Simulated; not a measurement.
# Gate voltage at the highest density: 2H-CrSeTe monolayer

A layer charged from two gates alike needs a voltage that grows with the carrier density; the slope is e over the total capacitance.

**Method.** Plane waves with PAW datasets (the program's set soft_2), PBE-D3(BJ); isolated slab, charged sheets 6 Å from the outer atoms behind model barriers, atoms held, Fermi-Dirac smearing of 0.02585 eV. The voltage is that of the gates (their mean) against the layer's Fermi level, from the uncharged case, which has a gap of 0.39 eV.

| run | added electrons (10¹³ per cm²) | gate voltage (V) |
| --- | --- | --- |
| run 1 | −1.00 | −0.59 |
| run 2 | −2.00 | −1.03 |
| run 3 | −4.00 | −1.90 |
| run 4 | −7.00 | −3.21 |
| run 5 | −11.00 | ? |

Q: Estimate the withheld value from the rows shown.

A least-squares line through the 4 rows shown has slope 0.4364 and intercept −0.1551; no row lies more than 0.01 V off it. The capacitance is 1.602/0.4364 = 3.67 µF/cm², against 2.95 µF/cm² for plates 6 Å apart in vacuum on both sides; it is the larger, as where the added charge has its centre outside the outer atoms (not examined here). The intercept is mostly the shift of the Fermi level from inside the gap to the band edge. At −11.00 it gives 0.4364 × (−11.00) + (−0.1551) = −4.96 V, beyond the rows fitted. Rounding and scatter of the rows alone allow about ±0.012 V there.

The run itself gives −4.97 V: a miss of −0.01 V, or 0.2 % of the value. The line holds within the rounding of the rows.

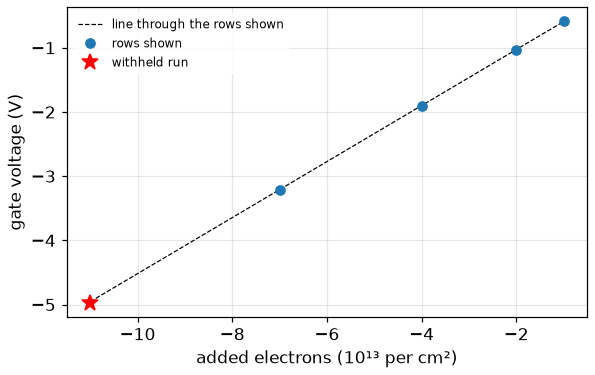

The fit and the withheld run.

**Limits.** The gates are model sheets, not atoms, and low densities sample few k-points. Spin-orbit coupling is left out, which changes the bands of elements this heavy.

Measured cost of this study's runs, whether or not they are used above (PBE-D3(BJ), CrTeSe, 3 atoms, cutoff 420 eV), all on 4 threads of Arm Neoverse V2, shared host:

| run | charge | k-mesh | wall time |
| --- | --- | --- | --- |
| cell relaxation | 0 | 12×12×1 | 96 s |
| SCF, bands and DOS | 0 | 48×48×1 | 93 s |
| SCF | +0.010318 | 48×48×1 | 94 s |
| SCF | +0.020634 | 48×48×1 | 91 s |
| SCF | +0.04127 | 48×48×1 | 97 s |
| SCF | +0.072222 | 48×48×1 | 93 s |
| SCF | +0.11349 | 48×48×1 | 100 s |
| SCF, bands and DOS | -0.020634 | 48×48×1 | 1.7 min |
| SCF, bands and DOS | -0.061904 | 48×48×1 | 1.7 min |
| relaxation of atoms | -0.061904 | 18×18×1 | 50 s |
| relaxation of atoms | -0.020634 | 18×18×1 | 39 s |
